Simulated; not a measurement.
# I(V) of Rh(100) / 2 layers LiF / Rh(100), part 2 of 2

How much leaks through the barrier in Rh(100) / 2 layers LiF / Rh(100)?

unnamed code; plane-wave DFT, PBE+D3(BJ), PAW files; relaxation of a short slab with its lowest layers held; PAW set soft_1 (the session's first sound run).

So far. Step 2 (Relaxing the junction's middle): The largest force component on a free atom ends at 0.021 eV/Å, under the tolerance of 0.03, after 7 steps.

### Step 3. Under bias

This step: plane-wave DFT, PBE, PAW files; density and current solved under bias between two reservoirs (Landauer), middle relaxed in a short slab, bulk layers laid on; PAW set soft_1.

System of this step: Rh(100) / 2 layers LiF / Rh(100). The cell holds 29 atoms: 25 Rh, 2 F and 2 Li. Cell: a = 2.689 Å, b = 2.689 Å, c = 64.945 Å, α = 90.0°, β = 90.0°, γ = 90.0°. It derives from LiF and Rh. Regions: left lead, 13 atoms (13 Rh); barrier, 4 atoms (2 F and 2 Li); right lead, 12 atoms (12 Rh). Vacuum lies along c.

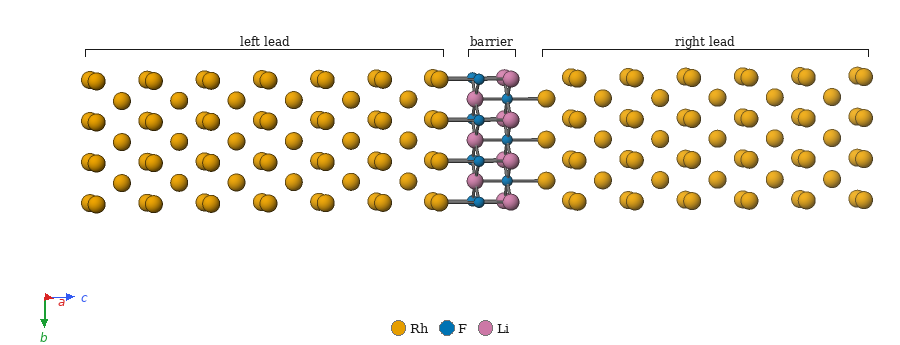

The cell of this step (rhodium orange, fluorine blue, lithium pink). 1×3×1 cells are drawn. Some periodic images of atoms are drawn too.

Input file input.yaml:

```yaml
crystal:
  lattice:
    - [2.6891977995, 0.0, 0.0]
    - [0.0, 2.6891977995, 0.0]
    - [0.0, 0.0, 64.9450546986]
  atoms:
    - { symbol: Rh, position: [0.0, 0.0, 0.1077834183] }
    - { symbol: Rh, position: [0.5, 0.5, 0.1370627839] }
    - { symbol: Rh, position: [0.0, 0.0, 0.1663421495] }
    - { symbol: Rh, position: [0.5, 0.5, 0.1956215151] }
    - { symbol: Rh, position: [0.0, 0.0, 0.2249008807] }
    - { symbol: Rh, position: [0.5, 0.5, 0.2541802463] }
    - { symbol: Rh, position: [0.0, 0.0, 0.2834596119] }
    - { symbol: Rh, position: [0.5, 0.5, 0.3127389775] }
    - { symbol: Rh, position: [0.0, 0.0, 0.3420183431] }
    - { symbol: Rh, position: [0.5, 0.5, 0.3712977087] }
    - { symbol: Rh, position: [0.0, 0.0, 0.4005770743] }
    - { symbol: Rh, position: [0.5, 0.5, 0.4298176785] }
    - { symbol: Rh, position: [0.0, 0.0, 0.4583159719] }
    - { symbol: F, position: [0.0, 0.0, 0.4988319494] }
    - { symbol: Li, position: [0.5, 0.5, 0.4980550754] }
    - { symbol: F, position: [0.5, 0.5, 0.5308937704] }
    - { symbol: Li, position: [0.0, 0.0, 0.5314037734] }
    - { symbol: Rh, position: [0.5, 0.5, 0.5709534803] }
    - { symbol: Rh, position: [0.0, 0.0, 0.5994229257] }
    - { symbol: Rh, position: [0.5, 0.5, 0.6287022913] }
    - { symbol: Rh, position: [0.0, 0.0, 0.6579816569] }
    - { symbol: Rh, position: [0.5, 0.5, 0.6872610225] }
    - { symbol: Rh, position: [0.0, 0.0, 0.7165403881] }
    - { symbol: Rh, position: [0.5, 0.5, 0.7458197537] }
    - { symbol: Rh, position: [0.0, 0.0, 0.7750991193] }
    - { symbol: Rh, position: [0.5, 0.5, 0.8043784849] }
    - { symbol: Rh, position: [0.0, 0.0, 0.8336578505] }
    - { symbol: Rh, position: [0.5, 0.5, 0.8629372161] }
    - { symbol: Rh, position: [0.0, 0.0, 0.8922165817] }
kpoints:
  mp_grid: { grid: [7, 7, 1] }
hamiltonian:
  xc: pbe
  pseudopotentials: { kind: paw, paw: { folder: soft_1 } }
scf:
  occupations: { method: fermi_dirac, width: 0.1 }
  max_iter: 80
output:
  current_voltage:
    leads: [[4, 6], [23, 25]]
    bias: [0.25, 0.5, 1.0]
    kmesh: [20, 20]
    de: 0.036
    electrode_ends: [12, 17]
  write_potential: true
  write_density: true
  volumetric_format: npy
  elf: true
```

On the command line:

```sh
dft run input.yaml --threads 4 --pin off --max-ram 15360MiB --backend cpu --events-out ev --progress --plain --runs-dir out
```

Numbers of over 12 decimals in the logs are rounded to 6 here.

The log of the run:

```text
[...]
Crystal: 29 atoms, lattice volume = 469.669 Å³
Basis set: ecut = 420 eV, 9317 PW (Γ)
Bands: 267, of which v1, the nominal top of the filled ones, is band 223 counted from 1 (222 counted from 0)
Symmetry: 8 space group operations
[...]
k-points: 10 of 49
[...]
SCF iter   1: F=—  HF=-162116.324994 eV  |F-HF|=—  |Δ(HF+E_count)|=         —  Δρ=1.01e-1  dr2=1.89e2  ethr=3.10e-3  ⟨swp⟩=6.1  Hψ=9151  notcnv=0  defer=52
[...]
SCF iter  12: F=-162102.102880 eV  HF=-162102.102880 eV  |F-HF|=1.44e-8  |Δ(HF+E_count)|=   8.02e-8  Δρ=1.70e-6  dr2=3.78e-8  ethr=2.25e-11  ⟨swp⟩=12.0  Hψ=8394  notcnv=0
SCF 1 converged in 12 iterations: F = -162102.102880 eV  dr2 = 3.78e-8
[...]
bias +0 V, iteration  1: dr2 3.62e-2 eV, mean Fermi level 15.7645 eV
bias +0 V, iteration  2: dr2 4.99e-3 eV, mean Fermi level 15.7687 eV
bias +0 V, iteration  3: dr2 1.59e-4 eV, mean Fermi level 15.7661 eV
bias +0 V, iteration  4: dr2 8.49e-6 eV, mean Fermi level 15.7671 eV
bias +0 V, iteration  5: dr2 1.96e-6 eV, mean Fermi level 15.7677 eV
bias +0 V, iteration  6: dr2 2.10e-7 eV, mean Fermi level 15.7679 eV
bias +0 V, iteration  7: dr2 4.56e-8 eV, mean Fermi level 15.7680 eV
bias +0.25 V, iteration  1: dr2 3.68e2 eV, mean Fermi level 15.7593 eV
bias +0.25 V, iteration  2: dr2 3.85e1 eV, mean Fermi level 15.7658 eV
bias +0.25 V, iteration  3: dr2 9.57e-1 eV, mean Fermi level 15.7632 eV
bias +0.25 V, iteration  4: dr2 1.22e-2 eV, mean Fermi level 15.7641 eV
bias +0.25 V, iteration  5: dr2 1.26e-4 eV, mean Fermi level 15.7641 eV
bias +0.25 V, iteration  6: dr2 3.64e-5 eV, mean Fermi level 15.7641 eV
bias +0.25 V, iteration  7: dr2 1.21e-5 eV, mean Fermi level 15.7641 eV
bias +0.25 V, iteration  8: dr2 1.20e-6 eV, mean Fermi level 15.7641 eV
bias +0.25 V, iteration  9: dr2 3.52e-8 eV, mean Fermi level 15.7641 eV
bias +0.5 V, iteration  1: dr2 3.17e-5 eV, mean Fermi level 15.7605 eV
bias +0.5 V, iteration  2: dr2 2.12e-5 eV, mean Fermi level 15.7604 eV
bias +0.5 V, iteration  3: dr2 1.19e-5 eV, mean Fermi level 15.7604 eV
bias +0.5 V, iteration  4: dr2 3.18e-6 eV, mean Fermi level 15.7604 eV
bias +0.5 V, iteration  5: dr2 2.17e-7 eV, mean Fermi level 15.7604 eV
bias +0.5 V, iteration  6: dr2 2.08e-7 eV, mean Fermi level 15.7604 eV
bias +0.5 V, iteration  7: dr2 5.28e-8 eV, mean Fermi level 15.7604 eV
bias +1 V, iteration  1: dr2 7.51e-4 eV, mean Fermi level 15.7532 eV
bias +1 V, iteration  2: dr2 1.68e-4 eV, mean Fermi level 15.7531 eV
bias +1 V, iteration  3: dr2 4.73e-5 eV, mean Fermi level 15.7531 eV
bias +1 V, iteration  4: dr2 1.54e-5 eV, mean Fermi level 15.7532 eV
bias +1 V, iteration  5: dr2 3.23e-6 eV, mean Fermi level 15.7532 eV
bias +1 V, iteration  6: dr2 2.78e-7 eV, mean Fermi level 15.7532 eV
bias +1 V, iteration  7: dr2 1.17e-7 eV, mean Fermi level 15.7532 eV
bias +1 V, iteration  8: dr2 8.39e-9 eV, mean Fermi level 15.7532 eV
transmission: 317 of 3168 steps passed
transmission: 638 of 3168 steps passed
[...]
transmission: 3168 of 3168 steps passed
[...]
SCF converged after 12 iterations
Free energy (F): -162102.102880 eV
[...]
Internal energy: -162101.050100 eV  (E = F + TS)
E sigma→0 (E₀):  -162101.576490 eV
Entropy (-TS):   -1.052779 eV (-36.303 meV/atom)
Fermi energy:    15.763523 eV
[...]
--- Band table (eV; the first three rows and the last of 10) ---
  k-point 0: bands = [... 219 lower, 15.4096, 15.4385, 15.4385, 15.5051, 15.6008, 15.7128, 15.7385, 15.7681, ... 40 higher]
  k-point 1: bands = [... 219 lower, 15.0906, 15.1093, 15.1699, 15.2140, 15.2467, 15.2712, 15.3604, 15.3788, ... 40 higher]
  k-point 2: bands = [... 219 lower, 15.2821, 15.3002, 15.3105, 15.3425, 15.3828, 15.4155, 15.4207, 15.4799, ... 40 higher]
  k-point 9: bands = [... 219 lower, 16.4267, 16.4277, 16.4307, 16.4307, 16.4337, 16.4357, 16.4426, 16.4497, ... 40 higher]
--- Current–voltage curve ---
  leads      : [4, 6] from 7.00 to 27.91 and [23, 25] from 38.93 to 57.95 Å, reservoirs outside 20.31 and 45.84
  electrodes : end at 29.77 and 37.08 Å
  density    : 291 bands, filled at a thermal energy of 1.000e-1 eV; current at 300 K
  bias (V)   current (A)   every other point   every other energy   edges, levels   drop (V)   electrons moved   misfit (meV)   iterations
        +0      0.0000e0            0.0000e0             0.0000e0        0.0000e0     +0.000            0.00e0           21.9   7
     +0.25     1.0245e-7           9.8417e-8            1.0304e-7       2.0061e-9     +0.249           2.01e-3           22.1   9
      +0.5     2.1530e-7           1.9911e-7            2.1575e-7       3.9358e-9     +0.498           4.05e-3           22.3   7
        +1     4.6626e-7           4.8511e-7            4.6477e-7       2.8248e-8     +0.995           8.12e-3           22.4   8
  At 0 V the conductance is 4.2424e-7 S, 5.8663e12 S/m².
```

Run time: 16 min. Hardware: 4 threads of Intel Xeon Platinum 8559C (Emerald Rapids), shared host; peak memory 3.7 GiB; 41 min of CPU time.

This run has no spin polarisation although its electron count is odd.

This step gave:

* free energy: -162102.1029 eV
* energy at zero smearing: -162101.5765 eV
* Fermi energy: 15.76 eV
* conductance at 0 V: 5.87e12 S/m²
* conductance at 0 V per cell: 0.005475 G₀
* current at 0.25 V: 1.02e-7 A
* voltage drop at 0.25 V: 0.2489 V
* current at 0.5 V: 2.15e-7 A
* voltage drop at 0.5 V: 0.4977 V
* current at 1 V: 4.66e-7 A
* voltage drop at 1 V: 0.9952 V
* cell area: 7.232 Å²
* I/V at the lowest positive bias, per cell: 0.005289 G₀

Cell area 7.232 Å². The current through one cell, I by bias:

```csv
bias (V),"current through one cell, I (nA)"
0.000,0
0.250,102
0.500,215
1.000,466
```

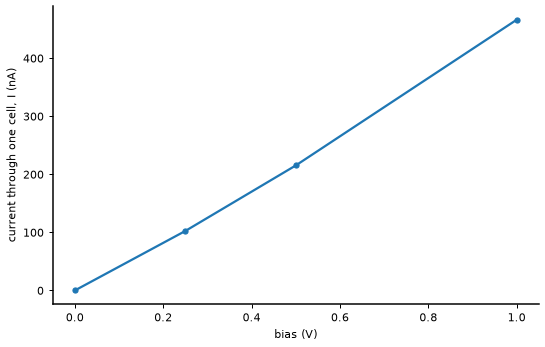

Current through one cell, I against bias.

Curves for up to five of the biases; the window between the two Fermi levels is ±V/2. Transmission per spin, zone mean against energy, zero at the mean Fermi level; read off at these points:

```csv
energy (eV),0 V,0.25 V,0.5 V,1 V
-0.792,-,-,-,0.00693
-0.648,-,-,-,0.00763
-0.504,-,-,0.00864,0.00736
-0.360,-,0.00701,0.00787,0.0109
-0.252,0.00713,0.00681,0.00696,0.00862
-0.216,0.00665,0.00568,0.00626,0.00868
-0.180,0.00816,0.00560,0.00550,0.00779
-0.072,0.00554,0.00525,0.00721,0.00789
0.000,0.00551,0.00602,0.00580,0.00565
0.072,0.00517,0.00456,0.00533,0.00530
0.216,0.00434,0.00432,0.00478,0.00341
0.360,-,0.00331,0.00393,0.00371
0.504,-,-,0.00335,0.00342
0.648,-,-,-,0.00330
0.792,-,-,-,0.00365
```

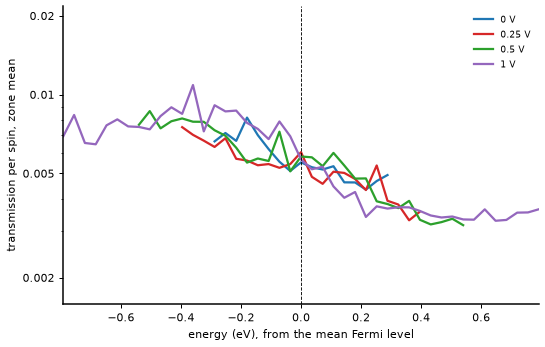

Transmission per spin, zone mean against energy.

Table of open channels of the leads at 0 V, zone mean by energy, zero at the Fermi level:

```csv
energy (eV),channels left,channels right
-0.288,2.13,2.13
-0.252,2.12,2.12
-0.216,2.1,2.1
-0.180,2.2,2.2
-0.144,2.15,2.15
-0.108,2.12,2.12
-0.072,2.16,2.14
-0.036,2.14,2.14
0.000,2.21,2.23
0.036,2.24,2.23
0.072,2.28,2.28
0.108,2.33,2.3
0.144,2.38,2.35
0.180,2.45,2.41
0.216,2.44,2.44
0.252,2.46,2.46
0.288,2.47,2.47
```

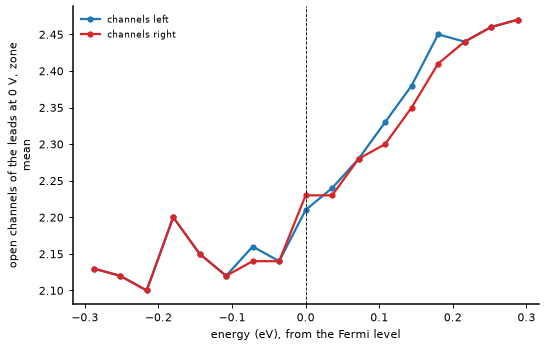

Open channels of the leads at 0 V, zone mean against energy.

Hartree potential energy less that at 0 V, planar mean against z:

```csv
z (Å),0.25 V (eV),0.5 V (eV),1 V (eV)
0,-0.00287,-0.0062,-0.0137
5,0.110,0.220,0.441
10,0.121,0.242,0.485
15,0.121,0.242,0.484
20,0.121,0.242,0.484
25,0.121,0.242,0.484
30,0.122,0.244,0.489
35,-0.0780,-0.156,-0.312
40,-0.129,-0.257,-0.514
45,-0.128,-0.256,-0.512
50,-0.128,-0.257,-0.513
55,-0.129,-0.259,-0.516
60,-0.115,-0.229,-0.463
```

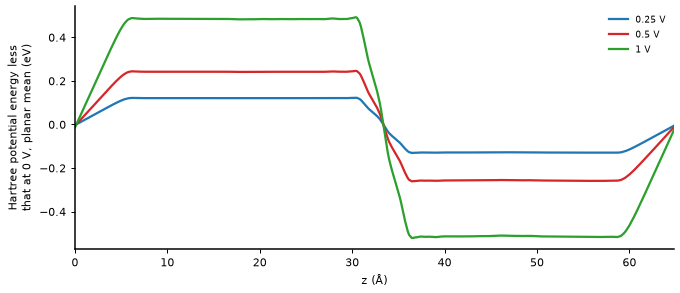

Hartree potential energy less that at 0 V, planar mean, plotted against z.

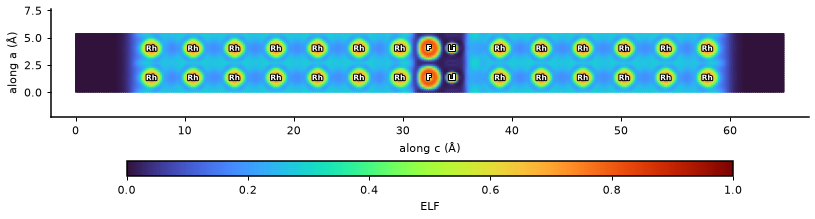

ELF in the ca plane at fractional y = 0.000, with atoms of Rh and F and Li within 0.2 Å of it. It is the smooth field of the valence electrons, not physical close to the nuclei. The map starts off the cell's origin, so that atoms lie inside it.

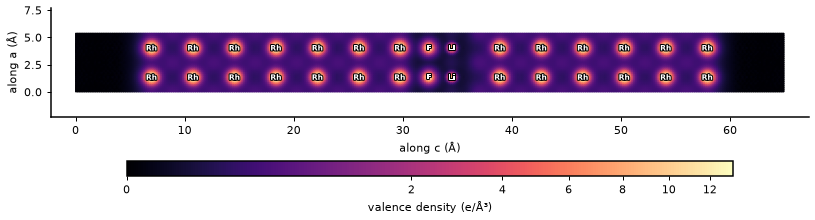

Valence density in the ca plane at fractional y = 0.000, with atoms of Rh and F and Li within 0.2 Å of it. It is the smooth field of the valence electrons, not physical close to the nuclei. The map starts off the cell's origin, so that atoms lie inside it. The colour scale is stretched toward low values.

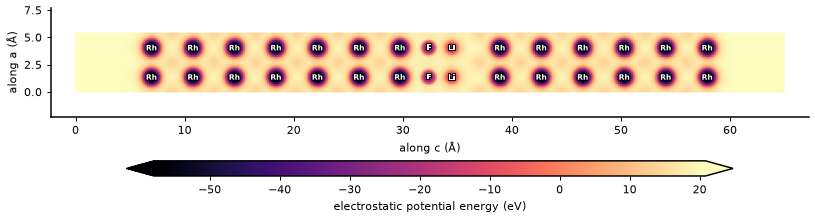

Electrostatic potential energy in the ca plane at fractional y = 0.000, with atoms of Rh and F and Li within 0.2 Å of it. With pseudopotentials it is smooth inside the atoms' cores, unlike the true potential. The map starts off the cell's origin, so that atoms lie inside it.

The biased cycles converged, and the potential of a lead differs from one period to the next by at most 22 meV, within some hundredths of an eV as wanted.

By hand: at 1 V the transmission averages 0.00609 per spin between −V/2 and V/2, so I ≈ G0 T V = 7.748×10⁻⁵ S × 0.00609 × 1 V = 4.7e-7 A, against 4.7e-7 A from the program's sum.

### Step 4. Slope of the curve

This step: plane-wave DFT, PBE, PAW files; density and current solved under bias between two reservoirs (Landauer), differences of the sweep; PAW set soft_1.

dI/dV by differences against bias:

```csv
bias (V),dI/dV by differences (G0 a cell)
0.125,0.00529
0.375,0.00583
0.750,0.00648
```

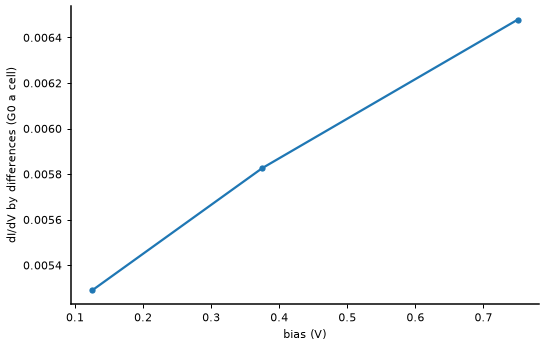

dI/dV by differences, plotted against bias.

### Step 5. Results

| Property | Result |
| --- | --- |
| conductance at 0 V | 5.9e12 S/m² |
| current density at 0.25 V | 1.42e12 A/m² |
| current density at 0.5 V | 2.98e12 A/m² |
| current density at 1 V | 6.45e12 A/m² |
| voltage drop at 1 V | 0.995 V |

The junction passes 6.4e12 A/m² at 1 V and has a conductance of 5.9e12 S/m² at 0 V. With 0.0055 G0 per surface cell the junction is in the tunnelling regime. 99.5 % of the bias falls between the cuts in the two leads at 1 V, the rest at the reservoirs. I/V changes by a factor of 1.1 from 0.25 to 1 V: the curve is close to ohmic. On every other k-point the current differs by up to 7.5 % (at 0.5 V), a sign, though no proof, that the mesh serves. A semilocal functional makes the barrier's gap too small, which is expected to leave the current too high. The LiF is strained by -5.5 % in plane.

[Logs are printed without paths, hosts, clocks, repeated set-up lines and the standing remarks that a program may print on its own settings, such as how far it seeks lower states.]

[Hosts, paths, dates, database ids (printed as entryN), source tags and the programs' standing remarks are cut or masked in the printed files.]
